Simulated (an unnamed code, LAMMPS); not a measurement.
# Gaps and forces of glassy Ga2O3 (115 atoms) up the ladder of functionals, part 2 of 4

Aim: see how levels and forces of glassy Ga2O3 (115 atoms) change from semilocal to hybrid functionals, and at what cost.

unnamed code; Kohn-Sham DFT, PBE, PAW (set soft_2), plane waves.

The cell: 46 Ga and 69 O. The quench rate of 100 K/ps is orders of magnitude faster than experiment. The network of bonds at the start is that of the classical potential that made the cell. The Brillouin zone is sampled at Γ only, in a cell whose shortest periodic width is 11 Å.

So far. Step 3 (Plane-wave single point): The r.m.s. force component of 0.60 eV/Å and the pressure of -12 GPa set the scale for the differences below.

## Step 4: Functional HSE06

HSE06 mixes in a quarter of exact exchange at short range, which counters self-interaction, at a higher cost.

This step: Kohn-Sham DFT, HSE06, PAW (set soft_2), plane waves (unnamed code).

File input.yaml:

```yaml
crystal:
  lattice:
    - [11.0541, 0.0, 0.0]
    - [0.0, 11.0541, 0.0]
    - [0.0, 0.0, 11.0541]
  atoms:
    [... the 115 atom lines of step 3 ...]
kpoints:
  mp_grid: { grid: [1, 1, 1] }
hamiltonian:
  xc: hse06
scf:
  occupations: { method: fixed }
output:
  forces: true
  stress: true
  populations: true
  dos:
    method: { smearing: { sigma: 0.08 } }
    de: 0.1
    projected: { site_lists: { Ga: [Ga], O: [O] } }
  eigenvalues: true
```

On the command line:

```bash
dft run input.yaml --threads 6 --pin off --max-ram 102400MiB --backend cuda --events-out ev --progress --plain --runs-dir out
```

The program printed:

```text
Warning: output.stress: scf.convergence.dr2_threshold = 1e-7 eV (the SCF's general default) is looser than the 1.6e-9 eV advised for a printed stress (1e-10 eV for each atom of the cell: 115, of which 16 are counted). What an SCF threshold leaves in a stress goes as its square root, and in the free energy as the threshold itself, and one threshold admits the most on a small cell: [...]
Warning: output.stress: scf.exx.energy_threshold = 1e-6 eV is looser than the 1.6e-7 eV advised for a stress under a hybrid functional (1e-8 eV for each atom of the cell: 115, of which 16 are counted). Every SCF of the exchange loop can meet its threshold on dr2 while the loop round them stops early: [...]
exact exchange: scf.exx.singularity resolves to wigner_seitz, which cuts the screened interaction at the faces of the exchange supercell's Wigner-Seitz cell, so that each pair interacts once, at the shortest of its separations (the periodic images that this leaves out come, [...]
[...]
davidson cushion auto → on  (no smearing: the cushion is to keep the highest requested band from converging to the state above it; pin scf.eigensolver.cushion to override)
[...]
GPU FFT provider: cuFFT
GPU libraries: cuBLAS 13.8.2, cuFFT 12.4.0, cuSOLVER 12.3.4
Crystal: 115 atoms, lattice volume = 1350.735 Å³
Basis set: ecut = 420 eV, 26529 PW (Γ), exchange–correlation on 150×150×150 points (8 copies of the dense FFT grid, shifted against one another)
Bands: 621, of which v1, the nominal top of the filled ones, is band 506 counted from 1 (505 counted from 0)
Symmetry: 1 space group operations
[...]
k-points: 1
[...]
GPU buffer pool allocated for 421875 grid points (all kernels)
[...]
SCF iter   1: F=—  HF=-213181.838747 eV  |F-HF|=—  |Δ(HF+E_count)|=         —  Δρ=2.77e-3  dr2=1.02e-1  ethr=1.77e-3  ⟨swp⟩=10.0  Hψ=2813  notcnv=0
[...]
SCF iter   6: F=—  HF=-213181.851140 eV  |F-HF|=—  |Δ(HF+E_count)|=   8.68e-5  Δρ=7.47e-5  dr2=4.54e-5  ethr=4.00e-8  ⟨swp⟩=3.0  Hψ=1514  notcnv=0
SCF iter   7: F=-213181.851168 eV  HF=-213181.851173 eV  |F-HF|=4.43e-6  |Δ(HF+E_count)|=   3.27e-5  Δρ=4.14e-5  dr2=1.79e-5  ethr=4.48e-9  ⟨swp⟩=4.0  Hψ=1749  notcnv=0
SCF 1 stopped early in 7 iterations: F = -213181.851168 eV  dr2 = 1.79e-5
[...]
GPU FFT provider: cuFFT
GPU libraries: cuBLAS 13.8.2, cuFFT 12.4.0, cuSOLVER 12.3.4
[...]
GPU buffer pool allocated for 421875 grid points (all kernels)
[...]
Exchange kernel: α = 0.2500, screened, ω = 0.2079 Å⁻¹, Wigner–Seitz truncation, v(0) = 950.0789 eV·Å³, q-mesh 1×1×1, nearest image of the exchange supercell L = 11.05 Å, pair-density grid 54×54×54, without the augmentation charges, whose exchange is taken in its separable form (sized by the pseudopotential files, [...]
Frozen-core exchange: fock
SCF iter   1: F=—  HF=-213187.816298 eV  |F-HF|=—  |Δ(HF+E_count)|=         —  Δρ=1.79e-2  dr2=2.23e0  ethr=1.77e-8  ⟨swp⟩=12.0  Hψ=4968  notcnv=0  reapply=1
[...]
SCF iter   7: F=—  HF=-213187.588554 eV  |F-HF|=—  |Δ(HF+E_count)|=   2.90e-3  Δρ=1.77e-4  dr2=5.50e-4  ethr=1.77e-8  ⟨swp⟩=4.0  Hψ=2331  notcnv=0
SCF iter   8: F=-213187.588434 eV  HF=-213187.588451 eV  |F-HF|=1.67e-5  |Δ(HF+E_count)|=   1.03e-4  Δρ=5.78e-5  dr2=1.37e-4  ethr=1.77e-8  ⟨swp⟩=4.0  Hψ=1583  notcnv=0
SCF 2 stopped early in 8 iterations: F = -213187.588434 eV  dr2 = 1.37e-4
  Residual-converged pass: ⟨swp⟩=4.0  Hψ=1765  notcnv=0  max |occ|·‖R‖ = 6.3e-6 eV (tolerance 6.7e-6 eV)  dr2=1.37e-4  dr2_onsite=9.25e-6  max |Δocc| = 0.0e0
hybrid outer 1: dexx = +7.129e-1 eV, tail = 1.86e-3 eV
GPU FFT provider: cuFFT
GPU libraries: cuBLAS 13.8.2, cuFFT 12.4.0, cuSOLVER 12.3.4
GPU buffer pool allocated for 421875 grid points (all kernels)
[...]
Frozen-core exchange: fock
SCF iter   1: F=—  HF=-213187.570456 eV  |F-HF|=—  |Δ(HF+E_count)|=         —  Δρ=2.01e-4  dr2=6.16e-4  ethr=9.17e-7  ⟨swp⟩=4.0  Hψ=1499  notcnv=0
[...]
SCF iter   6: F=—  HF=-213187.570400 eV  |F-HF|=—  |Δ(HF+E_count)|=   1.16e-7  Δρ=2.89e-6  dr2=1.38e-7  ethr=4.48e-11  ⟨swp⟩=4.0  Hψ=1654  notcnv=0
SCF iter   7: F=-213187.570400 eV  HF=-213187.570400 eV  |F-HF|=1.92e-9  |Δ(HF+E_count)|=   2.87e-8  Δρ=6.95e-7  dr2=5.05e-9  ethr=1.12e-11  ⟨swp⟩=3.0  Hψ=1508  notcnv=0
SCF 3 converged in 7 iterations: F = -213187.570400 eV  dr2 = 5.05e-9
[...]
hybrid outer 2: dexx = +3.121e-5 eV, tail = 5.26e-7 eV, Δε = 1.26e-2 eV (about 2.70e-4 eV left of the loop's levels), ΔF = 9.87e-3 eV/Å (tail 1.07e-3)
GPU FFT provider: cuFFT
GPU libraries: cuBLAS 13.8.2, cuFFT 12.4.0, cuSOLVER 12.3.4
GPU buffer pool allocated for 421875 grid points (all kernels)
[...]
Frozen-core exchange: fock
SCF iter   1: F=—  HF=-213187.570393 eV  |F-HF|=—  |Δ(HF+E_count)|=         —  Δρ=2.19e-6  dr2=5.30e-8  ethr=2.60e-10  ⟨swp⟩=9.0  Hψ=2423  notcnv=0  reapply=1
[...]
SCF iter   2: F=-213187.570393 eV  HF=-213187.570393 eV  |F-HF|=2.76e-9  |Δ(HF+E_count)|=   1.33e-8  Δρ=6.51e-7  dr2=7.54e-9  ethr=4.55e-12  ⟨swp⟩=4.0  Hψ=1799  notcnv=0
SCF 4 converged in 2 iterations: F = -213187.570393 eV  dr2 = 7.54e-9
[...]
hybrid SCF converged: 3 outer / 17 inner (+7 warm-up), last move |dexx| = 1.72e-8 eV, tail = 1.64e-8 eV
Stability not checked: this state was not tested for a lower state beside it, because the functional holds exact exchange (a hybrid, or Hartree-Fock), whose exchange loop this test does not read (fock_operator; see scf.lower_state_search)
Free energy (F): -213187.570393 eV
Frozen-core exchange: fock
[...]
Internal energy: -213187.570393 eV  (E = F + TS)
E sigma→0 (E₀):  -213187.570393 eV
Fermi energy:    5.938136 eV
[...]
Σ components = -213187.570393   (vs F -213187.570393, Δ=0.00e0)
--- Forces (eV/Å), atoms counted from 1 ---
  atom   1  Ga     0.61673952     1.98934558     0.45003697
  atom   2  Ga    -0.39408159    -0.63789497     0.37301076
  atom   3  Ga    -0.49066777    -1.02421521     0.04839177
  atom   4  Ga    -1.00812097     1.46368527    -0.49709435
[...]
atom 115  O      0.76595285    -0.50020855     0.41111339
  max |Σ_I F_I| component: 8.96e-5 eV/Å
--- Stress (GPa, compression-positive) ---
      -20.725897       2.236905       1.174063
        2.236905     -19.753497      -0.075019
        1.174063      -0.075019     -20.479407
  P = ⅓ Tr σ = -20.3196 GPa (-203.196 kbar)
--- Band table (eV) ---
[...]
--- Löwdin populations: 115 sites ---
  site symbol       q [e]
     0     Ga     11.9007
     1     Ga     11.8703
     2     Ga     11.9016
[...]
114      O      6.6904
  spilling = 0.003333 (of n_electrons = 1012.000000)
```

Run time: 60 s. Hardware: 1 × NVIDIA H100 80GB HBM3 with 6 threads of AMD EPYC 7R13 (Zen 3), shared host; peak memory 5.7 GiB.

That memory is the host's; the program planned up to 5.9 GiB on the GPU.

The program notes that the exchange threshold is loose for the stress and the SCF threshold is loose for the stress.

Forces differ from the reference by 128 meV/Å r.m.s., 21 % of their size; the pressure by -8.0 GPa and the gap by +1.5 eV. It took 60 s and 24 cycles; the reference's time can't be set against it, since the two runs asked for unlike analyses.

Read from the output:

| Item | Value |
| --- | --- |
| free energy | -213187.5704 eV |
| free energy per atom | -1853.8050 eV/atom |
| SCF cycles | 24 |
| pressure | -20.32 GPa |
| r.m.s. force component | 0.6409 eV/Å |
| longest force | 2.405 eV/Å |
| Fermi energy | 5.938 eV |
| gap (highest filled to lowest empty level) | 2.112 eV |
| spilling of the projection | 0.003333 |

Length of the force by element and coordination:

```csv
element,coordination,atoms,mean length of the force (eV/Å),spread,least,most
Ga,all,46,1.15,0.469,0.062,2.41
Ga,5,29,1.23,0.436,0.474,2.41
Ga,6,17,1.02,0.493,0.062,1.85
O,all,69,0.944,0.365,0.147,2.14
O,2,2,1.45,0.695,0.754,2.14
O,3,26,0.865,0.328,0.147,1.50
O,4,40,0.963,0.340,0.199,1.61
O,5,1,1.24,0,1.24,1.24
```

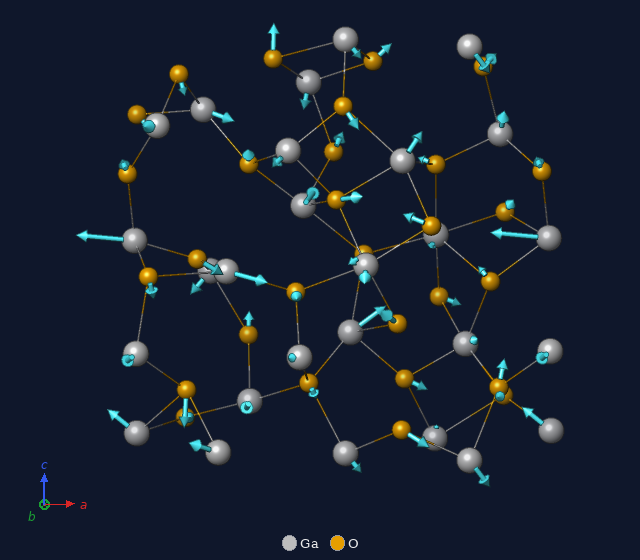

Forces as arrows; the longest in the cell is 2.41 eV/Å. Drawn is a slice 4 Å thick, seen along the normal of the ac plane.

Löwdin charges by element and coordination (they lack the spilled electrons, 0.029 e an atom on average):

```csv
element,coordination,atoms,mean charge (e),spread,least,most
Ga,all,46,1.10,0.017,1.06,1.16
Ga,5,29,1.11,0.0148,1.07,1.16
Ga,6,17,1.09,0.0147,1.06,1.11
O,all,69,-0.685,0.0179,-0.721,-0.641
O,2,2,-0.714,0.0056,-0.720,-0.709
O,3,26,-0.695,0.0134,-0.721,-0.671
O,4,40,-0.677,0.0165,-0.707,-0.641
O,5,1,-0.696,0,-0.696,-0.696
```

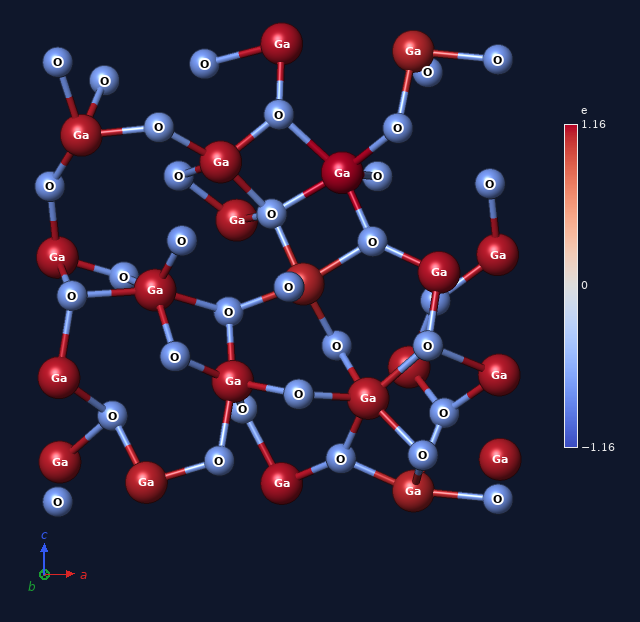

Atoms coloured by Löwdin charge. Drawn is a slice 4 Å thick, seen along the normal of the ac plane. Bonds to atoms that aren't drawn are left out.

Density of states as counts of states in windows of 1 eV (from the Fermi level), total and the larger projections:

```csv
from (eV),to (eV),total,O p,Ga s,Ga p
-14,-8,0.0,0.0,0.0,0.0
-8,-7,7.6,4.6,2.4,0.4
-7,-6,34.8,21.8,9.9,1.9
-6,-5,35.1,22.7,7.9,2.5
-5,-4,50.4,37.0,3.2,8.2
-4,-3,54.7,43.0,1.7,8.0
-3,-2,67.9,57.9,0.9,7.2
-2,-1,86.4,79.2,0.6,4.2
-1,0,75.7,72.5,0.3,1.3
0,1,1.4,1.4,0.0,0.0
1,2,0.0,0.0,0.0,0.0
2,3,2.0,0.1,1.3,0.0
3,4,0.0,0.0,0.0,0.0
4,5,10.2,2.8,3.9,1.6
```

The curve was stored every 0.100 eV, coarse against its broadening of 0.08 eV, so these counts are rough.

With fixed occupations the program's Fermi level is the highest filled level; weight inside the gap is the broadening of levels at its edges.

Between -21 and -14 eV lie 598 more states.

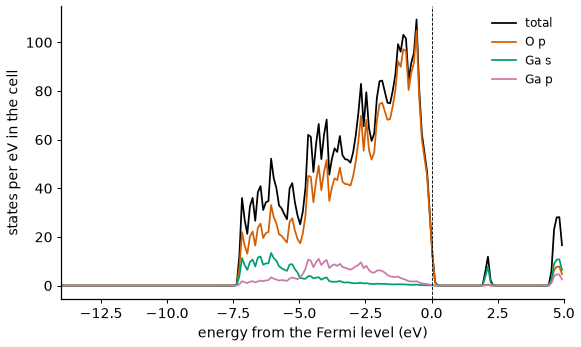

Total and projected density of states, with the broadening of the input.

The levels nearest the highest filled one (over half full), pooled over k-points and spins:

```csv
level less the highest filled one (eV),occupation
-0.266,2
-0.217,2
-0.167,2
-0.134,2
-0.105,2
0,2
2.11,0
4.62,0
4.68,0
4.76,0
4.83,0
4.89,0
```

## Step 5: Functional r2SCAN (500 eV)

The meta-GGA r2SCAN uses the kinetic energy density as well as the density and its gradient. Besides, the cutoff goes from 420 to 500 eV.

This step: Kohn-Sham DFT, r2SCAN, PAW (set soft_2), plane waves (unnamed code).

input.yaml: that of step 4 with these lines changed.

```diff
@@ -10,3 +10,3 @@
 hamiltonian:
-  xc: hse06
+  xc: r2scan
 scf:
```

The program printed:

```text
[...]
GPU FFT provider: cuFFT
GPU libraries: cuBLAS 13.8.2, cuFFT 12.4.0, cuSOLVER 12.3.4
Crystal: 115 atoms, lattice volume = 1350.735 Å³
Basis set: ecut = 500 eV, 34457 PW (Γ), exchange–correlation on 324×324×324 points (64 copies of the dense FFT grid, shifted against one another)
Bands: 621, of which v1, the nominal top of the filled ones, is band 506 counted from 1 (505 counted from 0)
Symmetry: 1 space group operations
[...]
k-points: 1
[...]
GPU buffer pool allocated for 531441 grid points (all kernels)
[...]
SCF iter   1: F=—  HF=-213605.469320 eV  |F-HF|=—  |Δ(HF+E_count)|=         —  Δρ=1.46e-2  dr2=1.70e0  dr2_τ=3.33e0  ethr=1.77e-3  ⟨swp⟩=5.0  Hψ=1835  notcnv=0  defer=112
[...]
SCF iter   9: F=—  HF=-213606.841140 eV  |F-HF|=—  |Δ(HF+E_count)|=   6.67e-7  Δρ=8.93e-6  dr2=1.19e-6  dr2_τ=7.27e-8  ethr=6.74e-10  ⟨swp⟩=2.0  Hψ=1016  notcnv=0  defer=108
SCF iter  10: F=-213606.841140 eV  HF=-213606.841140 eV  |F-HF|=1.91e-8  |Δ(HF+E_count)|=   1.94e-7  Δρ=2.32e-6  dr2=7.45e-8  dr2_τ=6.82e-9  ethr=9.88e-12  ⟨swp⟩=9.0  Hψ=3279  notcnv=0
SCF 1 converged in 10 iterations: F = -213606.841140 eV  dr2 = 7.45e-8
[...]
SCF converged after 10 iterations
Free energy (F): -213606.841140 eV
[...]
Internal energy: -213606.841140 eV  (E = F + TS)
E sigma→0 (E₀):  -213606.841140 eV
Fermi energy:    6.689572 eV
[...]
Σ components = -213606.841140   (vs F -213606.841140, Δ=0.00e0)
--- Forces (eV/Å), atoms counted from 1 ---
  atom   1  Ga     0.56877453     1.97232379     0.36998031
  atom   2  Ga    -0.41004373    -0.55959242     0.33193463
  atom   3  Ga    -0.49340296    -0.95304724     0.01957728
  atom   4  Ga    -0.92831659     1.45729713    -0.47812279
[...]
atom 115  O      0.72609361    -0.49234228     0.37835162
  max |Σ_I F_I| component: 6.56e-5 eV/Å
--- Stress (GPa, compression-positive) ---
      -20.334363       2.118903       1.171194
        2.118903     -19.485775      -0.051000
        1.171195      -0.051000     -20.135589
  P = ⅓ Tr σ = -19.9852 GPa (-199.852 kbar)
--- Band table (eV) ---
[...]
--- Löwdin populations: 115 sites ---
  site symbol       q [e]
     0     Ga     11.9168
     1     Ga     11.8999
     2     Ga     11.9224
[...]
114      O      6.6775
  spilling = 0.003216 (of n_electrons = 1012.000000)
```

Run time: 4.9 s. Hardware: 1 × NVIDIA H100 80GB HBM3 with 6 threads; peak memory 1.4 GiB; 6.7 s of CPU time.

That memory is the host's; the program planned up to 5.6 GiB on the GPU.

Forces differ from the reference by 93 meV/Å r.m.s., 15 % of their size; the pressure by -7.7 GPa and the gap by +0.53 eV.

## Step 6: Functional LDA

LDA has no gradient correction and tends to overbind.

This step: Kohn-Sham DFT, LDA, PAW (set soft_2), plane waves (unnamed code).

input.yaml: that of step 5 with these lines changed.

```diff
@@ -10,3 +10,3 @@
 hamiltonian:
-  xc: r2scan
+  xc: lda
 scf:
```

The program printed:

```text
[...]
GPU FFT provider: cuFFT
GPU libraries: cuBLAS 13.8.2, cuFFT 12.4.0, cuSOLVER 12.3.4
Crystal: 115 atoms, lattice volume = 1350.735 Å³
Basis set: ecut = 420 eV, 26529 PW (Γ)
Bands: 621, of which v1, the nominal top of the filled ones, is band 506 counted from 1 (505 counted from 0)
Symmetry: 1 space group operations
[...]
k-points: 1
[...]
GPU buffer pool allocated for 421875 grid points (all kernels)
[...]
SCF iter   1: F=—  HF=-208845.184216 eV  |F-HF|=—  |Δ(HF+E_count)|=         —  Δρ=1.95e-2  dr2=4.49e0  ethr=1.77e-3  ⟨swp⟩=5.0  Hψ=1804  notcnv=0  defer=112
[...]
SCF iter  10: F=—  HF=-208843.978620 eV  |F-HF|=—  |Δ(HF+E_count)|=   9.72e-8  Δρ=8.75e-6  dr2=9.60e-7  ethr=1.21e-10  ⟨swp⟩=2.0  Hψ=1017  notcnv=0  defer=108
SCF iter  11: F=-208843.978619 eV  HF=-208843.978619 eV  |F-HF|=4.28e-9  |Δ(HF+E_count)|=   1.73e-7  Δρ=1.25e-6  dr2=2.45e-8  ethr=9.88e-12  ⟨swp⟩=10.0  Hψ=3354  notcnv=0
SCF 1 converged in 11 iterations: F = -208843.978619 eV  dr2 = 2.45e-8
[...]
SCF converged after 11 iterations
Free energy (F): -208843.978619 eV
[...]
Internal energy: -208843.978619 eV  (E = F + TS)
E sigma→0 (E₀):  -208843.978619 eV
Fermi energy:    6.665488 eV
[...]
Σ components = -208843.978619   (vs F -208843.978619, Δ=0.00e0)
--- Forces (eV/Å), atoms counted from 1 ---
  atom   1  Ga     0.57812076     1.89366198     0.46215381
  atom   2  Ga    -0.35909249    -0.57410533     0.35054708
  atom   3  Ga    -0.44806006    -0.89486940     0.01357973
  atom   4  Ga    -0.94498902     1.32929951    -0.40789385
[...]
atom 115  O      0.69305866    -0.40730468     0.27856983
  max |Σ_I F_I| component: 1.56e-4 eV/Å
--- Stress (GPa, compression-positive) ---
      -23.366661       2.073424       1.080687
        2.073424     -22.441242      -0.083360
        1.080687      -0.083360     -23.093701
  P = ⅓ Tr σ = -22.9672 GPa (-229.672 kbar)
--- Band table (eV) ---
[...]
--- Löwdin populations: 115 sites ---
  site symbol       q [e]
     0     Ga     12.0448
     1     Ga     12.0242
     2     Ga     12.0476
[...]
114      O      6.5920
  spilling = 0.003044 (of n_electrons = 1012.000000)
```

The job ended after 3.3 s (1 × NVIDIA H100 80GB HBM3 with 6 threads; peak memory 1.1 GiB).

That memory is the host's; the program planned up to 4.9 GiB on the GPU.

Forces differ from the reference by 120 meV/Å r.m.s., 20 % of their size; the pressure by -11 GPa and the gap by -0.084 eV.

(Continued in part 3 of 4.)

[Logs are printed without paths, hosts, clocks, repeated set-up lines and the standing remarks that a program may print on its own settings, such as how far it seeks lower states.]

[Hosts, paths, dates, database ids (printed as entryN), source tags and the programs' standing remarks are cut or masked in the printed files.]
